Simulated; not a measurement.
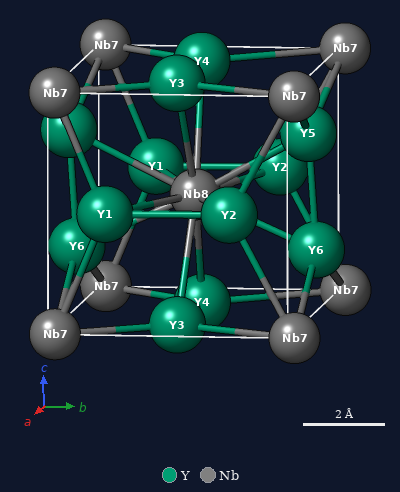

Figure 1. The structure as given in the input (ball-and-stick view of the cell of the calculation, set on other vectors, seen slightly off an axis; atoms are numbered from 1 in the order of the input).

# Run report: Y₃Nb, geometry relaxation (part 1 of 3)

System: Y₃Nb (8 atoms in the cell).
Method: DFT PBE, scalar-relativistic, plane waves, PAW.

The structure was made by swapping elements on the sites of another compound; it need not be a known phase. The run did not end well. It belongs to a series of runs on one base structure; here: A15 type (Pm-3n, No. 223); cell x1, atoms moved at random (sigma 0.1 Å) and cell strained at random (1.5 %), then relaxed without symmetry. Figures and captions count atoms from 1; the log counts them from 0 in places.

### The program's output
```
Engine: dft, x86_64-unknown-linux-gnu
Pseudopotentials: kind: paw
Pseudopotential: Y, paw, valence charge 11, recommended cutoff 420 eV (normal), Y.paw
Pseudopotential: Nb, paw, valence charge 13, recommended cutoff 420 eV (normal), Nb.paw
Functional definition: PBE
  parameter kappa = 0.804
  parameter beta = 0.06672455060314922
  exchange = pbe_x(kappa = kappa, mu = beta*pi^2/3)
  correlation = pbe_c(beta = beta)
Crystal: 8 atoms, lattice volume = 224.678 Å³
Basis set: ecut = 420 eV, 4415 PW (Γ), exchange–correlation on 90×90×90 points (8 copies of the dense FFT grid, shifted against one another)
Bands: 56, of which v1, the nominal top of the filled ones, is band 46 counted from 1 (45 counted from 0)
Symmetry: 1 space group operations
Space group: P1 (ITA 1), of the structure as read, at distance tolerance 6.1e-5 Å
k-points: 36 of 64 (time reversal used)
Non-local potential: Y, projectors of the file, l = 0: 3, l = 1: 2, l = 2: 2, l = 3: 1
Non-local potential: Nb, projectors of the file, l = 0: 3, l = 1: 2, l = 2: 2, l = 3: 1
PAW form: soft (Blöchl's): semilocal exchange-correlation on the pseudo side does not see the compensation charge
PAW one-centre angular grid: Y, 590 points (default); XC on 64 Gauss nodes
PAW one-centre angular grid: Nb, 590 points (default); XC on 64 Gauss nodes
Initial density: superposition of atomic densities (neutral atoms: chi_scale 0, normalization atom), corrected by the library's trained network
Initial wavefunctions: pseudopotential atomic-orbital guess
Functional: x = pbe(κ = 0.804, μ = 0.2195149727645171), c = pbe(β = 0.06672455060314922)
SCF iter   1: F=—  HF=-32192.597480 eV  |F-HF|=—  |Δ(HF+E_count)|=         —  Δρ=1.34e-2  dr2=1.36e0  ethr=1.77e-3  ⟨swp⟩=5.8  Hψ=7896  notcnv=0
preconditioner: auto → Kerker (q_TF=auto, 2.351 Å⁻¹)  [metal: Δε(μ)=0.017 eV  Ē_g=1.963 eV  σ=0.100 eV  W_gap=0.10  n_scr=56 (ndim 8)  ℏωp=13.1 eV  f_vac=0.000  D(μ)=13.47/eV (n_scr^D=142)]
SCF iter   2: F=—  HF=-32192.505907 eV  |F-HF|=—  |Δ(HF+E_count)|=   9.16e-2  Δρ=4.09e-3  dr2=1.18e-1  ethr=1.48e-3  ⟨swp⟩=1.0  Hψ=2340  notcnv=0
SCF iter   3: F=—  HF=-32192.497314 eV  |F-HF|=—  |Δ(HF+E_count)|=   8.59e-3  Δρ=9.78e-4  dr2=3.08e-3  ethr=1.28e-4  ⟨swp⟩=2.0  Hψ=2288  notcnv=0
SCF iter   4: F=—  HF=-32192.497166 eV  |F-HF|=—  |Δ(HF+E_count)|=   1.47e-4  Δρ=1.46e-4  dr2=5.76e-5  ethr=3.35e-6  ⟨swp⟩=2.0  Hψ=2480  notcnv=0
SCF iter   5: F=—  HF=-32192.497020 eV  |F-HF|=—  |Δ(HF+E_count)|=   1.47e-4  Δρ=4.21e-5  dr2=4.42e-6  ethr=6.26e-8  ⟨swp⟩=2.3  Hψ=3305  notcnv=0  defer=16
SCF iter   6: F=—  HF=-32192.497020 eV  |F-HF|=—  |Δ(HF+E_count)|=   4.32e-7  Δρ=1.02e-5  dr2=3.93e-7  ethr=4.81e-9  ⟨swp⟩=2.0  Hψ=2238  notcnv=0  defer=16
SCF iter   7: F=-32192.497020 eV  HF=-32192.497020 eV  |F-HF|=1.49e-8  |Δ(HF+E_count)|=   7.14e-9  Δρ=2.47e-6  dr2=2.70e-8  ethr=1.09e-10  ⟨swp⟩=8.9  Hψ=6877  notcnv=0
SCF 1 converged in 7 iterations: F = -32192.497020 eV  dr2 = 2.70e-8
  greatest PAW one-centre occupation: 0.998 electrons in one spin orbital (limit 2), on the Nb atom at site 6 (counted from 0), in its partial waves of l = 0
relax step   1: F+E_penalty+E_count = -32192.49702005 eV  Δ(F+E_penalty+E_count) = +0.000e0 eV  max|allowed force component| = 1.352e0 eV/Å  Δτ_max = 0.0000 Å  P = +0.009 GPa  Ω = 224.678 Å³  (7 SCF iters, dr2 threshold 1.00e-7 eV, accepted)
Crystal: 8 atoms, lattice volume = 219.825 Å³
Basis set: ecut = 420 eV, 4293 PW (Γ), exchange–correlation on 90×90×90 points (8 copies of the dense FFT grid, shifted against one another)
Initial density: handed on by an earlier stage of this run
Initial wavefunctions: those handed on with the density
iter 1 solved again at ethr=2.07e-3 eV; its pass at ethr=3.10e-3 eV (dr2=1.91e0 eV) is discarded
SCF iter   1: F=—  HF=-32192.972321 eV  |F-HF|=—  |Δ(HF+E_count)|=         —  Δρ=1.38e-2  dr2=2.06e0  ethr=2.07e-3  ⟨swp⟩=1.0  Hψ=9422  notcnv=0
preconditioner: auto → Kerker (q_TF=auto, 2.360 Å⁻¹)  [metal: Δε(μ)=0.008 eV  Ē_g=1.974 eV  σ=0.100 eV  W_gap=0.05  n_scr=56 (ndim 8)  ℏωp=13.3 eV  f_vac=0.000  D(μ)=15.53/eV (n_scr^D=170)]
SCF iter   2: F=—  HF=-32192.777359 eV  |F-HF|=—  |Δ(HF+E_count)|=   1.95e-1  Δρ=6.28e-3  dr2=4.01e-1  ethr=2.07e-3  ⟨swp⟩=1.0  Hψ=2016  notcnv=0
SCF iter   3: F=—  HF=-32192.716964 eV  |F-HF|=—  |Δ(HF+E_count)|=   6.04e-2  Δρ=1.18e-3  dr2=7.99e-3  ethr=4.36e-4  ⟨swp⟩=2.1  Hψ=2686  notcnv=0
SCF iter   4: F=—  HF=-32192.715496 eV  |F-HF|=—  |Δ(HF+E_count)|=   1.47e-3  Δρ=2.46e-4  dr2=2.14e-4  ethr=8.68e-6  ⟨swp⟩=2.0  Hψ=2538  notcnv=0
SCF iter   5: F=—  HF=-32192.715326 eV  |F-HF|=—  |Δ(HF+E_count)|=   1.70e-4  Δρ=6.61e-5  dr2=1.19e-5  ethr=2.32e-7  ⟨swp⟩=2.1  Hψ=2560  notcnv=0
SCF iter   6: F=-32192.715326 eV  HF=-32192.715326 eV  |F-HF|=3.20e-7  |Δ(HF+E_count)|=   1.16e-7  Δρ=1.49e-5  dr2=7.66e-7  ethr=8.70e-10  ⟨swp⟩=6.9  Hψ=8523  notcnv=0
SCF 2 converged in 6 iterations: F = -32192.715326 eV  dr2 = 7.66e-7
[... from here on the iterations of each SCF are left out, up to the last one ...]
relax step   2: F+E_penalty+E_count = -32192.71532565 eV  Δ(F+E_penalty+E_count) = -2.183e-1 eV  max|allowed force component| = 4.533e-1 eV/Å  Δτ_max = 0.1501 Å  P = +0.903 GPa  Ω = 219.825 Å³  energy of the carried Pulay correction = +2.163e-4 eV  (6 SCF iters, dr2 threshold 8.00e-7 eV, accepted)
Crystal: 8 atoms, lattice volume = 223.969 Å³
Basis set: ecut = 420 eV, 4369 PW (Γ), exchange–correlation on 90×90×90 points (8 copies of the dense FFT grid, shifted against one another)
preconditioner: auto → Kerker (q_TF=auto, 2.352 Å⁻¹)  [metal: Δε(μ)=0.006 eV  Ē_g=2.000 eV  σ=0.100 eV  W_gap=0.03  n_scr=56 (ndim 8)  ℏωp=13.1 eV  f_vac=0.000  D(μ)=16.23/eV (n_scr^D=178)]
SCF 3 converged in 6 iterations: F = -32192.845577 eV  dr2 = 3.62e-7
relax step   3: F+E_penalty+E_count = -32192.84557703 eV  Δ(F+E_penalty+E_count) = -1.303e-1 eV  max|allowed force component| = 1.675e-1 eV/Å  Δτ_max = 0.2000 Å  P = +0.041 GPa  Ω = 223.969 Å³  energy of the carried Pulay correction = +3.130e-5 eV  (6 SCF iters, dr2 threshold 8.00e-7 eV, accepted)
Crystal: 8 atoms, lattice volume = 225.626 Å³
Basis set: ecut = 420 eV, 4409 PW (Γ), exchange–correlation on 90×90×90 points (8 copies of the dense FFT grid, shifted against one another)
preconditioner: auto → Kerker (q_TF=auto, 2.349 Å⁻¹)  [metal: Δε(μ)=0.003 eV  Ē_g=2.090 eV  σ=0.100 eV  W_gap=0.02  n_scr=54 (ndim 8)  ℏωp=13.1 eV  f_vac=0.000  D(μ)=15.39/eV (n_scr^D=170)]
SCF 4 converged in 6 iterations: F = -32192.969132 eV  dr2 = 5.95e-7
relax step   4: F+E_penalty+E_count = -32192.96913205 eV  Δ(F+E_penalty+E_count) = -1.236e-1 eV  max|allowed force component| = 3.680e-1 eV/Å  Δτ_max = 0.1956 Å  P = +0.116 GPa  Ω = 225.626 Å³  energy of the carried Pulay correction = -4.167e-5 eV  (6 SCF iters, dr2 threshold 8.00e-7 eV, accepted)
Crystal: 8 atoms, lattice volume = 227.005 Å³
Basis set: ecut = 420 eV, 4439 PW (Γ), exchange–correlation on 90×90×90 points (8 copies of the dense FFT grid, shifted against one another)
eigensolver tolerance schedule calibrated: the retry pair's looser diagonalisation under-reported the residual by θ = 0.17 (0.17/decade); ethr = c·dr2/N_el runs at the constant in force after the calibration composes with the one it found (an armed cap, an earlier calibration), c = 3.5e-2
preconditioner: auto → Kerker (q_TF=auto, 2.347 Å⁻¹)  [metal: Δε(μ)=0.002 eV  Ē_g=2.164 eV  σ=0.100 eV  W_gap=0.01  n_scr=54 (ndim 8)  ℏωp=13.0 eV  f_vac=0.000  D(μ)=13.41/eV (n_scr^D=136)]
SCF 5 converged in 6 iterations: F = -32193.074620 eV  dr2 = 4.04e-7
relax step   5: F+E_penalty+E_count = -32193.07461958 eV  Δ(F+E_penalty+E_count) = -1.055e-1 eV  max|allowed force component| = 3.583e-1 eV/Å  Δτ_max = 0.1992 Å  P = +0.062 GPa  Ω = 227.005 Å³  energy of the carried Pulay correction = -1.020e-4 eV  (6 SCF iters, dr2 threshold 8.00e-7 eV, accepted)
Crystal: 8 atoms, lattice volume = 227.908 Å³
Basis set: ecut = 420 eV, 4447 PW (Γ), exchange–correlation on 90×90×90 points (8 copies of the dense FFT grid, shifted against one another)
eigensolver tolerance schedule calibrated: the retry pair's looser diagonalisation under-reported the residual by θ = 0.15 (0.23/decade); ethr = c·dr2/N_el runs at the constant in force after the calibration composes with the one it found (an armed cap, an earlier calibration), c = 1.9e-2
preconditioner: auto → Kerker (q_TF=auto, 2.345 Å⁻¹)  [metal: Δε(μ)=0.008 eV  Ē_g=2.214 eV  σ=0.100 eV  W_gap=0.05  n_scr=50 (ndim 8)  ℏωp=13.0 eV  f_vac=0.000  D(μ)=12.28/eV (n_scr^D=114)]
SCF 6 converged in 6 iterations: F = -32193.264391 eV  dr2 = 5.08e-7
relax step   6: F+E_penalty+E_count = -32193.26439065 eV  Δ(F+E_penalty+E_count) = -1.898e-1 eV  max|allowed force component| = 4.923e-1 eV/Å  Δτ_max = 0.2000 Å  P = -0.186 GPa  Ω = 227.908 Å³  energy of the carried Pulay correction = -1.414e-4 eV  (6 SCF iters, dr2 threshold 8.00e-7 eV, accepted)
Crystal: 8 atoms, lattice volume = 227.351 Å³
Basis set: ecut = 420 eV, 4465 PW (Γ), exchange–correlation on 90×90×90 points (8 copies of the dense FFT grid, shifted against one another)
preconditioner: auto → Kerker (q_TF=auto, 2.346 Å⁻¹)  [metal: Δε(μ)=0.001 eV  Ē_g=2.241 eV  σ=0.100 eV  W_gap=0.00  n_scr=52 (ndim 8)  ℏωp=13.0 eV  f_vac=0.000  D(μ)=11.53/eV (n_scr^D=98)]
SCF 7 converged in 6 iterations: F = -32193.522569 eV  dr2 = 6.32e-7
relax step   7: F+E_penalty+E_count = -32193.52256908 eV  Δ(F+E_penalty+E_count) = -2.582e-1 eV  max|allowed force component| = 4.752e-1 eV/Å  Δτ_max = 0.1935 Å  P = -0.139 GPa  Ω = 227.351 Å³  energy of the carried Pulay correction = -1.171e-4 eV  (6 SCF iters, dr2 threshold 8.00e-7 eV, accepted)
Crystal: 8 atoms, lattice volume = 227.094 Å³
Basis set: ecut = 420 eV, 4453 PW (Γ), exchange–correlation on 90×90×90 points (8 copies of the dense FFT grid, shifted against one another)
preconditioner: auto → Kerker (q_TF=auto, 2.347 Å⁻¹)  [metal: Δε(μ)=0.013 eV  Ē_g=2.264 eV  σ=0.100 eV  W_gap=0.07  n_scr=52 (ndim 8)  ℏωp=13.0 eV  f_vac=0.000  D(μ)=11.28/eV (n_scr^D=96)]
SCF 8 converged in 6 iterations: F = -32193.719944 eV  dr2 = 5.25e-7
relax step   8: F+E_penalty+E_count = -32193.71994409 eV  Δ(F+E_penalty+E_count) = -1.974e-1 eV  max|allowed force component| = 3.448e-1 eV/Å  Δτ_max = 0.2000 Å  P = -0.012 GPa  Ω = 227.094 Å³  energy of the carried Pulay correction = -1.059e-4 eV  (6 SCF iters, dr2 threshold 8.00e-7 eV, accepted)
Crystal: 8 atoms, lattice volume = 226.978 Å³
preconditioner: auto → Kerker (q_TF=auto, 2.347 Å⁻¹)  [metal: Δε(μ)=0.013 eV  Ē_g=2.264 eV  σ=0.100 eV  W_gap=0.07  n_scr=52 (ndim 8)  ℏωp=13.0 eV  f_vac=0.000  D(μ)=10.49/eV (n_scr^D=84)]
SCF 9 converged in 6 iterations: F = -32193.885770 eV  dr2 = 4.53e-7
relax step   9: F+E_penalty+E_count = -32193.88576986 eV  Δ(F+E_penalty+E_count) = -1.658e-1 eV  max|allowed force component| = 2.240e-1 eV/Å  Δτ_max = 0.2000 Å  P = +0.087 GPa  Ω = 226.978 Å³  energy of the carried Pulay correction = -1.009e-4 eV  (6 SCF iters, dr2 threshold 8.00e-7 eV, accepted)
Crystal: 8 atoms, lattice volume = 227.004 Å³
eigensolver tolerance schedule calibrated: the retry pair's looser diagonalisation under-reported the residual by θ = 0.12 (0.22/decade); ethr = c·dr2/N_el runs at the constant in force after the calibration composes with the one it found (an armed cap, an earlier calibration), c = 2.0e-2
preconditioner: auto → Kerker (q_TF=auto, 2.347 Å⁻¹)  [metal: Δε(μ)=0.012 eV  Ē_g=2.247 eV  σ=0.100 eV  W_gap=0.07  n_scr=50 (ndim 8)  ℏωp=13.0 eV  f_vac=0.000  D(μ)=9.67/eV (n_scr^D=82)]
SCF 10 converged in 6 iterations: F = -32194.013793 eV  dr2 = 3.19e-7
relax step  10: F+E_penalty+E_count = -32194.01379344 eV  Δ(F+E_penalty+E_count) = -1.280e-1 eV  max|allowed force component| = 2.506e-1 eV/Å  Δτ_max = 0.1950 Å  P = +0.200 GPa  Ω = 227.004 Å³  energy of the carried Pulay correction = -1.020e-4 eV  (6 SCF iters, dr2 threshold 8.00e-7 eV, accepted)
Crystal: 8 atoms, lattice volume = 226.778 Å³
Basis set: ecut = 420 eV, 4431 PW (Γ), exchange–correlation on 90×90×90 points (8 copies of the dense FFT grid, shifted against one another)
preconditioner: auto → Kerker (q_TF=auto, 2.347 Å⁻¹)  [metal: Δε(μ)=0.008 eV  Ē_g=2.207 eV  σ=0.100 eV  W_gap=0.04  n_scr=50 (ndim 8)  ℏωp=13.0 eV  f_vac=0.000  D(μ)=10.67/eV (n_scr^D=90)]
SCF 11 converged in 6 iterations: F = -32194.058535 eV  dr2 = 6.49e-7
relax step  11: F+E_penalty+E_count = -32194.05853515 eV  Δ(F+E_penalty+E_count) = -4.474e-2 eV  max|allowed force component| = 1.229e-1 eV/Å  Δτ_max = 0.2000 Å  P = +0.237 GPa  Ω = 226.778 Å³  energy of the carried Pulay correction = -9.213e-5 eV  (6 SCF iters, dr2 threshold 8.00e-7 eV, accepted)
Crystal: 8 atoms, lattice volume = 227.762 Å³
Basis set: ecut = 420 eV, 4459 PW (Γ), exchange–correlation on 90×90×90 points (8 copies of the dense FFT grid, shifted against one another)
preconditioner: auto → Kerker (q_TF=auto, 2.346 Å⁻¹)  [metal: Δε(μ)=0.010 eV  Ē_g=2.211 eV  σ=0.100 eV  W_gap=0.06  n_scr=50 (ndim 8)  ℏωp=13.0 eV  f_vac=0.000  D(μ)=10.76/eV (n_scr^D=90)]
SCF 12 converged in 6 iterations: F = -32194.068048 eV  dr2 = 4.54e-8
relax step  12: F+E_penalty+E_count = -32194.06804758 eV  Δ(F+E_penalty+E_count) = -9.512e-3 eV  max|allowed force component| = 9.521e-2 eV/Å  Δτ_max = 0.0605 Å  P = -0.022 GPa  Ω = 227.762 Å³  energy of the carried Pulay correction = -1.350e-4 eV  (6 SCF iters, dr2 threshold 8.00e-7 eV, accepted)
Crystal: 8 atoms, lattice volume = 225.806 Å³
Basis set: ecut = 420 eV, 4407 PW (Γ), exchange–correlation on 90×90×90 points (8 copies of the dense FFT grid, shifted against one another)
preconditioner: auto → Kerker (q_TF=auto, 2.349 Å⁻¹)  [metal: Δε(μ)=0.003 eV  Ē_g=2.225 eV  σ=0.100 eV  W_gap=0.02  n_scr=50 (ndim 8)  ℏωp=13.1 eV  f_vac=0.000  D(μ)=11.50/eV (n_scr^D=98)]
SCF 13 converged in 6 iterations: F = -32194.076932 eV  dr2 = 1.15e-7
relax step  13: F+E_penalty+E_count = -32194.07693185 eV  Δ(F+E_penalty+E_count) = -8.884e-3 eV  max|allowed force component| = 7.078e-2 eV/Å  Δτ_max = 0.0694 Å  P = +0.355 GPa  Ω = 225.806 Å³  energy of the carried Pulay correction = -4.958e-5 eV  (6 SCF iters, dr2 threshold 5.67e-7 eV, accepted)
Crystal: 8 atoms, lattice volume = 223.729 Å³
preconditioner: auto → Kerker (q_TF=auto, 2.353 Å⁻¹)  [metal: Δε(μ)=0.011 eV  Ē_g=2.266 eV  σ=0.100 eV  W_gap=0.06  n_scr=44 (ndim 8)  ℏωp=13.1 eV  f_vac=0.000  D(μ)=12.44/eV (n_scr^D=112)]
SCF 14 converged in 6 iterations: F = -32194.108842 eV  dr2 = 7.29e-7
relax step  14: F+E_penalty+E_count = -32194.10884239 eV  Δ(F+E_penalty+E_count) = -3.191e-2 eV  max|allowed force component| = 1.255e-1 eV/Å  Δτ_max = 0.1918 Å  P = +0.476 GPa  Ω = 223.729 Å³  energy of the carried Pulay correction = +4.194e-5 eV  (6 SCF iters, dr2 threshold 7.68e-7 eV, accepted)
```

Run time: the PBE cell relaxation behind this (8 atoms in its input) was stopped at its time limit after 6.1 min of wall time on one thread of Intel Xeon 6975P-C (Granite Rapids), with a peak memory of 0.68 GiB. The command was `dft run input.yaml --threads 1 --pin off --max-ram 2560MiB --backend cpu --events-out ev --progress --plain --runs-dir out`. The host was shared with other jobs. The program was a development build.
